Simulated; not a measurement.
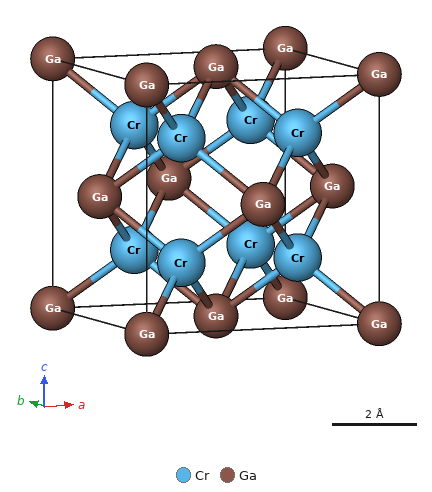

Figure 1. The input geometry (ball-and-stick view of the cell 4 times as large as that of the calculation, set on its symmetry axes, seen slightly off an axis). Near neighbours in the crystal (not all of them lie inside the picture): Cr has 4 Ga at 2.60 Å; Ga has 8 Cr at 2.60 Å.

# Single-point calculation of Cr$_{2}$Ga

System: Cr$_{2}$Ga (Fm-3m, 3 atoms in the cell).
Method: DFT, PBE, plane waves, PAW, spin-polarised.

The structure was made by swapping elements on the sites of another compound; it need not be a known phase. Figures and captions count atoms from 1; the log counts them from 0 in places.

Input file
```yaml
crystal:
  lattice:
    - [0.0, 3.0057600804, 3.0057600804]
    - [3.0057600804, 0.0, 3.0057600804]
    - [3.0057600804, 3.0057600804, 0.0]
  atoms:
    - { symbol: Cr, position: [0.25, 0.25, 0.25], spin: 1.24 }
    - { symbol: Cr, position: [0.75, 0.75, 0.75], spin: 1.24 }
    - { symbol: Ga, position: [0.0, 0.0, 0.0] }
basis:
  ecutwfc: 420
kpoints:
  mp_grid: { grid: [14, 14, 14] }
hamiltonian:
  xc: pbe
scf:
  occupations: { method: tetrahedron }
  eigensolver: { kind: davidson }
output:
  forces: true
  eigenvalues: true
  stress: true
magnetization:
  spin_polarized: true
```

Run as:
```bash
dft run input.yaml --threads 1 --pin off --max-ram 2560MiB --backend cpu --events-out ev --progress --plain --runs-dir out
```

Output
```
Warning: output.forces, output.stress, relax.cell or npt_langevin: where a Kohn–Sham band that disperses or a degenerate level is filled in part under the method tetrahedron, the forces or the stress that this run publishes need not agree with its energy (scf.occupations.method in the input reference, under Limitations); prefer a smearing scheme for the forces or the stress
Engine: dft, x86_64-unknown-linux-gnu
Pseudopotentials: kind: paw
Pseudopotential: Cr, paw, valence charge 14, recommended cutoff 420 eV (normal), Cr.paw
Pseudopotential: Ga, paw, valence charge 13, recommended cutoff 420 eV (normal), Ga.paw
Functional definition: PBE
  parameter kappa = 0.804
  parameter beta = 0.06672455060314922
  exchange = pbe_x(kappa = kappa, mu = beta*pi^2/3)
  correlation = pbe_c(beta = beta)
davidson cushion auto → on  (no smearing: the cushion is to keep the highest requested band from converging to the state above it; pin scf.eigensolver.cushion to override)
Crystal: 3 atoms, lattice volume = 54.312 Å³
Basis set: ecut = 420 eV, 1067 PW (Γ), exchange–correlation on 60×60×60 points (8 copies of the dense FFT grid, shifted against one another)
Bands: 27, of which v1, the nominal top of the filled ones, is band 21 counted from 1 (20 counted from 0)
Symmetry: 48 space group operations
Space group: Fm-3m (ITA 225), of the structure as read, at distance tolerance 3.8e-5 Å
Magnetic group: BNS 225.116 (UNI 1618), of the structure as read, at distance tolerance 3.8e-5 Å
k-points: 104 of 2744
Non-local potential: Cr, projectors of the file, l = 0: 3, l = 1: 2, l = 2: 3, l = 3: 1
Non-local potential: Ga, projectors of the file, l = 0: 2, l = 1: 2, l = 2: 3, l = 3: 1
PAW form: soft (Blöchl's): semilocal exchange-correlation on the pseudo side does not see the compensation charge
PAW one-centre angular grid: Cr, 590 points (default); XC on 64 Gauss nodes
PAW one-centre angular grid: Ga, 590 points (default); XC on 64 Gauss nodes
Initial density: superposition of atomic densities (chi_scale 0.1, normalization cell)
Starting moments: Σ|m| = 2.48 μB on 2 of 3 sites
Initial wavefunctions: pseudopotential atomic-orbital guess
Functional: x = pbe(κ = 0.804, μ = 0.2195149727645171), c = pbe(β = 0.06672455060314922)
iter 1 solved again at ethr=5.11e-2 eV; its pass at ethr=1.00e-1 eV (dr2=2.10e1 eV) is discarded
SCF iter   1: F=—  HF=-10539.175610 eV  |F-HF|=—  |Δ(HF+E_count)|=         —  Δρ=1.18e-1 (↑1.18e-1 ↓7.28e-2)  dr2=2.12e1  dr2_m=3.36e-1  M=1.997 μB ∫|m|=2.062 μB  β_m=0.30  ethr=5.11e-2  ⟨swp⟩=2.0  Hψ=28640  notcnv=0
preconditioner: auto → Kerker (q_TF=auto, 2.603 Å⁻¹)  [metal: no gap  n_scr=14 (ndim 8)  ℏωp=25.2 eV  f_vac=0.000]
spin=Collinear: Kerker preconditioning applied to the charge; magnetization (m = ρ↑ − ρ↓) channel mixes plain (no charge-response kernel on spin).
SCF iter   2: F=—  HF=-10535.662177 eV  |F-HF|=—  |Δ(HF+E_count)|=    3.51e0  Δρ=3.32e-2 (↑2.82e-2 ↓3.32e-2)  dr2=2.46e0  dr2_m=1.72e-2  M=2.411 μB ∫|m|=2.527 μB  β_m=1.00  ethr=5.11e-2  ⟨swp⟩=2.5  Hψ=12621  notcnv=0
iter 3 solved again at ethr=4.66e-4 eV; its pass at ethr=5.99e-3 eV (dr2=1.91e-1 eV) is discarded
SCF iter   3: F=—  HF=-10535.406222 eV  |F-HF|=—  |Δ(HF+E_count)|=   2.56e-1  Δρ=3.01e-2 (↑3.01e-2 ↓1.93e-2)  dr2=1.86e-1  dr2_m=2.14e-1  M=2.998 μB ∫|m|=3.177 μB  β_m=1.00  ethr=4.66e-4  ⟨swp⟩=2.1  Hψ=27188  notcnv=0  defer=1
SCF iter   4: F=—  HF=-10535.456019 eV  |F-HF|=—  |Δ(HF+E_count)|=   4.98e-2  Δρ=1.93e-2 (↑1.02e-2 ↓1.93e-2)  dr2=4.76e-1  dr2_m=1.43e-2  M=3.226 μB ∫|m|=3.437 μB  β_m=1.00  ethr=4.55e-4  ⟨swp⟩=4.0  Hψ=18708  notcnv=0
SCF iter   5: F=—  HF=-10535.452054 eV  |F-HF|=—  |Δ(HF+E_count)|=   3.96e-3  Δρ=3.21e-2 (↑3.21e-2 ↓1.32e-2)  dr2=2.28e-1  dr2_m=2.40e-1  M=3.899 μB ∫|m|=4.129 μB  β_m=1.00  ethr=4.55e-4  ⟨swp⟩=3.9  Hψ=16810  notcnv=0
SCF iter   6: F=—  HF=-10535.449329 eV  |F-HF|=—  |Δ(HF+E_count)|=   2.73e-3  Δρ=1.47e-2 (↑1.47e-2 ↓1.15e-2)  dr2=1.36e-2  dr2_m=7.96e-2  M=4.306 μB ∫|m|=4.569 μB  β_m=1.00  ethr=4.55e-4  ⟨swp⟩=2.6  Hψ=13292  notcnv=0
SCF iter   7: F=—  HF=-10535.520598 eV  |F-HF|=—  |Δ(HF+E_count)|=   7.13e-2  Δρ=1.41e-2 (↑1.41e-2 ↓1.26e-2)  dr2=9.99e-3  dr2_m=8.18e-2  M=4.740 μB ∫|m|=5.034 μB  β_m=1.00  ethr=3.32e-5  ⟨swp⟩=3.0  Hψ=14954  notcnv=0
SCF iter   8: F=—  HF=-10535.602690 eV  |F-HF|=—  |Δ(HF+E_count)|=   8.21e-2  Δρ=1.74e-2 (↑1.74e-2 ↓1.25e-2)  dr2=1.55e-2  dr2_m=1.10e-1  M=5.240 μB ∫|m|=5.563 μB  β_m=1.00  ethr=2.44e-5  ⟨swp⟩=3.1  Hψ=15308  notcnv=0
SCF iter   9: F=—  HF=-10535.692398 eV  |F-HF|=—  |Δ(HF+E_count)|=   8.97e-2  Δρ=2.34e-2 (↑2.34e-2 ↓1.44e-2)  dr2=6.10e-2  dr2_m=1.68e-1  M=5.878 μB ∫|m|=6.215 μB  β_m=1.00  ethr=2.44e-5  ⟨swp⟩=3.0  Hψ=14477  notcnv=0
SCF iter  10: F=—  HF=-10535.832127 eV  |F-HF|=—  |Δ(HF+E_count)|=   1.40e-1  Δρ=3.57e-2 (↑3.57e-2 ↓1.48e-2)  dr2=3.07e-1  dr2_m=2.78e-1  M=6.683 μB ∫|m|=7.012 μB  β_m=1.00  ethr=2.44e-5  ⟨swp⟩=3.0  Hψ=15323  notcnv=0
SCF iter  11: F=—  HF=-10535.952140 eV  |F-HF|=—  |Δ(HF+E_count)|=   1.20e-1  Δρ=2.41e-2 (↑2.41e-2 ↓6.91e-3)  dr2=3.80e-1  dr2_m=5.44e-2  M=6.952 μB ∫|m|=7.314 μB  β_m=1.00  ethr=2.44e-5  ⟨swp⟩=3.0  Hψ=14589  notcnv=0
SCF iter  12: F=—  HF=-10536.096319 eV  |F-HF|=—  |Δ(HF+E_count)|=   1.44e-1  Δρ=2.32e-2 (↑2.32e-2 ↓1.14e-2)  dr2=5.21e-1  dr2_m=2.03e-2  M=7.002 μB ∫|m|=7.404 μB  β_m=0.30  ethr=2.44e-5  ⟨swp⟩=3.0  Hψ=14145  notcnv=0
Mixer restart at iter 12: flushing history
spin-set hold released at iteration 12 (site moments contracting): the magnetisation degrees of freedom join the quasi-Newton model from the next iteration; the mixer history was flushed
SCF iter  13: F=—  HF=-10536.096379 eV  |F-HF|=—  |Δ(HF+E_count)|=   6.04e-5  Δρ=8.41e-3 (↑8.41e-3 ↓5.99e-3)  dr2=6.21e-2  dr2_m=1.64e-3  M=6.965 μB ∫|m|=7.372 μB  β_m=0.41  ethr=2.44e-5  ⟨swp⟩=4.1  Hψ=19635  notcnv=0
SCF iter  14: F=—  HF=-10536.156305 eV  |F-HF|=—  |Δ(HF+E_count)|=   5.99e-2  Δρ=4.57e-3 (↑4.57e-3 ↓3.14e-3)  dr2=1.99e-2  dr2_m=9.40e-4  M=6.976 μB ∫|m|=7.399 μB  β_m=0.56  ethr=2.44e-5  ⟨swp⟩=3.0  Hψ=14910  notcnv=0
SCF iter  15: F=—  HF=-10536.171593 eV  |F-HF|=—  |Δ(HF+E_count)|=   1.53e-2  Δρ=1.24e-3 (↑7.23e-4 ↓1.24e-3)  dr2=2.57e-3  dr2_m=1.71e-4  M=6.983 μB ∫|m|=7.426 μB  β_m=0.76  ethr=2.44e-5  ⟨swp⟩=3.0  Hψ=15406  notcnv=0
SCF iter  16: F=—  HF=-10536.171758 eV  |F-HF|=—  |Δ(HF+E_count)|=   1.65e-4  Δρ=5.26e-4 (↑4.15e-4 ↓5.26e-4)  dr2=4.54e-4  dr2_m=6.42e-6  M=6.984 μB ∫|m|=7.430 μB  β_m=0.67  ethr=6.26e-6  ⟨swp⟩=3.5  Hψ=14736  notcnv=0
SCF iter  17: F=—  HF=-10536.171527 eV  |F-HF|=—  |Δ(HF+E_count)|=   2.31e-4  Δρ=1.92e-4 (↑1.90e-4 ↓1.92e-4)  dr2=1.15e-4  dr2_m=6.31e-6  M=6.984 μB ∫|m|=7.432 μB  β_m=0.84  ethr=1.11e-6  ⟨swp⟩=4.0  Hψ=14942  notcnv=0
SCF iter  18: F=—  HF=-10536.171529 eV  |F-HF|=—  |Δ(HF+E_count)|=   1.67e-6  Δρ=8.45e-5 (↑6.22e-5 ↓8.45e-5)  dr2=1.69e-5  dr2_m=6.17e-7  M=6.984 μB ∫|m|=7.432 μB  β_m=0.92  ethr=2.81e-7  ⟨swp⟩=3.0  Hψ=13712  notcnv=0
SCF iter  19: F=—  HF=-10536.171540 eV  |F-HF|=—  |Δ(HF+E_count)|=   1.10e-5  Δρ=3.18e-5 (↑3.18e-5 ↓2.48e-5)  dr2=1.48e-6  dr2_m=3.98e-8  M=6.984 μB ∫|m|=7.431 μB  β_m=0.96  ethr=4.13e-8  ⟨swp⟩=3.1  Hψ=14650  notcnv=0
SCF iter  20: F=—  HF=-10536.171541 eV  |F-HF|=—  |Δ(HF+E_count)|=   1.83e-6  Δρ=1.51e-5 (↑1.51e-5 ↓1.05e-5)  dr2=2.82e-7  dr2_m=7.57e-9  M=6.984 μB ∫|m|=7.431 μB  β_m=0.94  ethr=3.61e-9  ⟨swp⟩=3.2  Hψ=14744  notcnv=0
SCF iter  21: F=—  HF=-10536.171540 eV  |F-HF|=—  |Δ(HF+E_count)|=   1.81e-6  Δρ=2.32e-5 (↑2.32e-5 ↓5.47e-6)  dr2=3.97e-7  dr2_m=4.63e-8  M=6.984 μB ∫|m|=7.431 μB  β_m=0.76  ethr=6.89e-10  ⟨swp⟩=3.6  Hψ=18567  notcnv=0
SCF iter  22: F=-10536.171540 eV  HF=-10536.171540 eV  |F-HF|=2.46e-8  |Δ(HF+E_count)|=   7.48e-7  Δρ=7.66e-6 (↑7.66e-6 ↓2.19e-6)  dr2=3.98e-8  dr2_m=5.35e-9  M=6.984 μB ∫|m|=7.431 μB  ethr=6.89e-10  ⟨swp⟩=3.0  Hψ=13860  notcnv=0
SCF 1 converged in 22 iterations: F = -10536.171540 eV  dr2 = 3.98e-8
  Residual-converged pass: ⟨swp⟩=2.7  Hψ=11822  notcnv=0  max |occ|·‖R‖ = 6.6e-6 eV (tolerance 6.7e-6 eV)  dr2=3.70e-8  dr2_m=4.75e-9  dr2_onsite=1.44e-8  max |Δocc| = 3.9e-10
  greatest PAW one-centre occupation: 1.000 electrons in one spin orbital (limit 2), on the Cr atom at site 1 (counted from 0), in its partial waves of l = 0
```

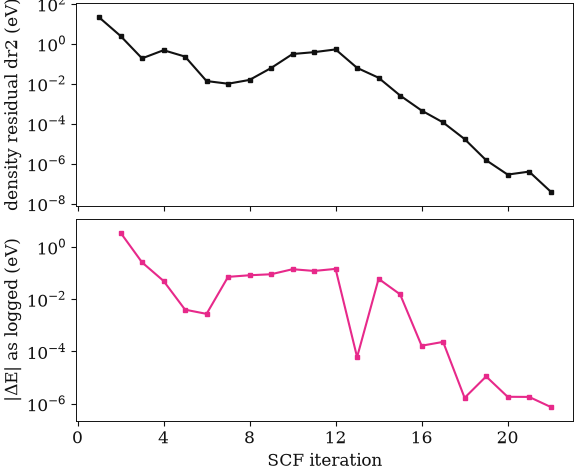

Figure 2. Convergence of the self-consistent field: density residual dr2 and size of the energy change against the SCF iteration. The residual falls unevenly and jumps up by a factor of two or more 3 times on the way down.

```
this state was not tested for a lower state beside it, because cold or Methfessel-Paxton smearing, or corrected tetrahedra, fill the levels in a way that the test cannot read (fill_not_monotonic; see scf.lower_state_search)
SCF converged after 22 iterations
Magnetization: 6.9842 μB (23.9921 up, 17.0079 down)
Absolute magnetization: 7.4189 μB (∫|ρ↑−ρ↓|, with the PAW one-centre terms)
Spin contamination: 0.1737 ħ² per cell (⟨S²⟩ above its minimum at these occupations)
Per-site moments (μB) at R_I (Å): [(3.209095503115039, 1.0737641422643671), (3.2090955031150377, 1.0737641422643671), (-0.14503603582127428, 1.0737641422643671)]
Free energy (F): -10536.171540 eV
Harris-Foulkes:  -10536.171540 eV  (|F-HF|=2.46e-8)
Internal energy: -10536.171522 eV  (E = F + TS)
E sigma→0 (E₀):  -10536.171540 eV
Entropy (-TS):   -0.000018 eV (-0.006 meV/atom)
Fermi energy:    10.566647 eV
--- Per-component energies (eV) ---
  E_band       = -522.685299
  E_kinetic    = 797.893051
  E_local      = -5202.612268  (includes V_loc(G=0)·N_el)
  E_nonlocal   = 589.697100
  E_hartree    = 2298.160125
  E_xc         = -345.001771
  E_vxc        = -409.440316  (∫ρ·V_xc dr)
  E_paw        = -4382.943013  (= ΣΔE_a)
  E_vpaw       = -894.528932  (= ΣTr[D̂ρ^β])
  E_aug_tail   = 0.000621  (compensation charges beyond the density's cutoff)
  E_ewald      = -4291.365367
  E_smearing   = -0.000018  (= −TS)
  E_closure    = -0.000000  (closes the sum)
  Σ components = -10536.171540   (vs F -10536.171540, Δ=0.00e0)
--- Forces (eV/Å), atoms counted from 1 ---
  atom   1  Cr    -0.00000000    -0.00000000     0.00000000
  atom   2  Cr    -0.00000000    -0.00000000     0.00000000
  atom   3  Ga    -0.00000000     0.00000000    -0.00000000
  max |Σ_I F_I| component: 5.55e-17 eV/Å
--- Stress (GPa, compression-positive) ---
        0.117792      -0.000000       0.000000
        0.000000       0.117792       0.000000
        0.000000      -0.000000       0.117792
  P = ⅓ Tr σ = 0.1178 GPa (1.178 kbar)
--- Band table (eV; the first three rows and the last of 208) ---
  k-point 0 ↑: bands = ["-61.7769", "-61.7539", "-33.1720", "-33.1720", "-33.1720", "-33.0995", "-33.0995", "-33.0995", "-3.2174", "-3.2174", "-3.2174", "-3.1651", "-3.1651", "2.1361", "7.8504", "7.8504", "7.8504", "8.4586", "8.4586", "10.4947", "10.4947", "10.4947", "11.1498", "11.1498", "15.3558", "15.8099", "15.8099"]
  k-point 1 ↑: bands = ["-61.7766", "-61.7542", "-33.1712", "-33.1711", "-33.1711", "-33.1005", "-33.1004", "-33.1004", "-3.2178", "-3.2172", "-3.2172", "-3.1648", "-3.1648", "2.1965", "7.8167", "7.8750", "7.8750", "8.4794", "8.4794", "10.4607", "10.4747", "10.4747", "11.0889", "11.0889", "14.8257", "15.5056", "15.6525"]
  k-point 2 ↑: bands = ["-61.7757", "-61.7550", "-33.1688", "-33.1685", "-33.1685", "-33.1036", "-33.1032", "-33.1032", "-3.2188", "-3.2167", "-3.2167", "-3.1640", "-3.1640", "2.3749", "7.7178", "7.9457", "7.9457", "8.5428", "8.5428", "10.3643", "10.4145", "10.4145", "10.9187", "10.9187", "13.6252", "15.4066", "15.4066"]
  k-point 103 ↓: bands = ["-58.3843", "-58.3824", "-29.8592", "-29.8558", "-29.8125", "-29.7903", "-29.7480", "-29.7458", "-3.2420", "-3.2358", "-3.2244", "-3.1917", "-3.1792", "4.8255", "8.1885", "8.7677", "9.7814", "11.0499", "11.6917", "11.7605", "12.7962", "12.8226", "12.9859", "13.2450", "13.4490", "14.5644", "14.6156"]
```

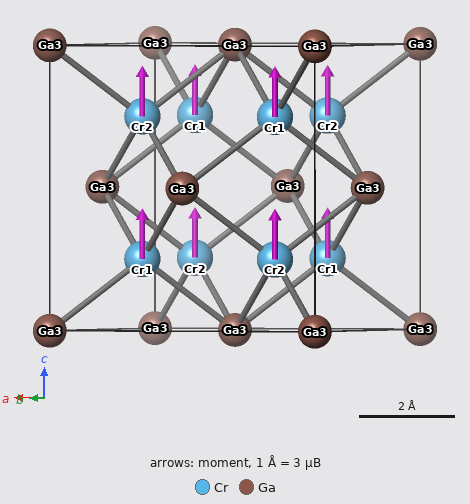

Figure 3. Magnetic moments of the sites as pink arrows (ball-and-stick view of the cell 4 times as large as that of the calculation, set on its symmetry axes, seen at an oblique angle; atoms are numbered from 1 in the order of the input); small moments hardly show. The run is collinear, so the axis drawn is arbitrary. Site moments: Cr1, Cr2 (3.21 μB); Ga3 (−0.15 μB). They are counted near the atoms and needn't add up to the moment of the cell.

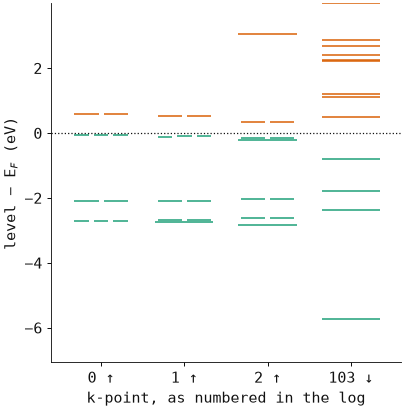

Figure 4. Kohn–Sham levels near the Fermi level (dotted) at the few k-points that the log prints; levels within 0.02 eV of each other stand side by side. The system is metallic on the full mesh.

Summary

```csv
quantity,value
outcome,converged
space group (tolerance 0.01 Å),Fm-3m (225)
electrons treated,41
free energy,−10536.1715 eV
Fermi energy,10.567 eV
gap on the k-point mesh,none (metallic)
net moment of the cell,6.98 μB
integrated absolute moment,7.42 μB
pressure,0.12 GPa
largest force (length of the vector),under 0.001 eV/Å
hardware,"1 thread of Intel Xeon @ 2.50GHz (Skylake/Cascade Lake), 192 GiB of memory available, shared host"
wall time,68 s
peak memory,0.54 GiB
```

Notes

Settings chosen away from the usual ones: scf.occupations.width removed; scf.occupations.method set to tetrahedron (from gaussian); scf.eigensolver.kind set to davidson. Warnings of the run: the state was not tested for a lower one; forces and stress from tetrahedron occupations may miss the slope of the energy.
